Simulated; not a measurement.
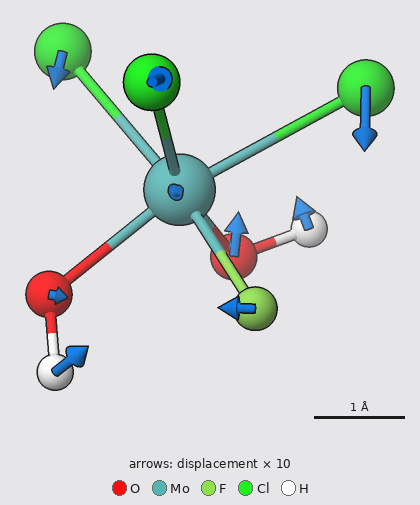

This is a relaxation of MoH2O2Cl3F. The starting structure is drawn; blue arrows show the displacements, 10 times their true length. The two geometries are superimposed by the best rigid fit.

Style: ball-and-stick. Shown from a free direction.

The start comes from PBE-D4/def2-SVP.

Level of theory: RKS PBE0-D4/def2-TZVP. Set-up: force threshold 0.005 eV/Å; at most 150 steps.

### Atoms of which element are displaced furthest, and by how much?

Chlorine: up to 0.087 Å, against 0.058 Å for hydrogen.

### Describe the change and its energy.

After 9 accepted moves (10 points after the start) the energy has fallen by 1.98 kcal/mol. The largest force component goes from 0.83 to 0.0036 eV/Å. The line search rejected the trial step at point 3 of the run, counted from 0. The atom that moves furthest after the best rigid fit is a Cl atom (0.087 Å). Largest moves by element: Cl 0.087 Å, H 0.058 Å, O 0.052 Å, F 0.044 Å, Mo 0.022 Å. Some distances before and after: Cl–Mo 2.300 → 2.263 Å, Cl–Mo 2.316 → 2.280 Å, Mo–O 1.879 → 1.844 Å, Cl–Mo 2.372 → 2.348 Å. Bond angles that change, for instance: Mo–O–H 120.1° → 122.8°, Cl–Mo–Cl 98.5° → 101.2°, O–Mo–Cl 167.2° → 164.7°. Cost: 89 s on 4 threads of Arm Neoverse V2, on a shared host.
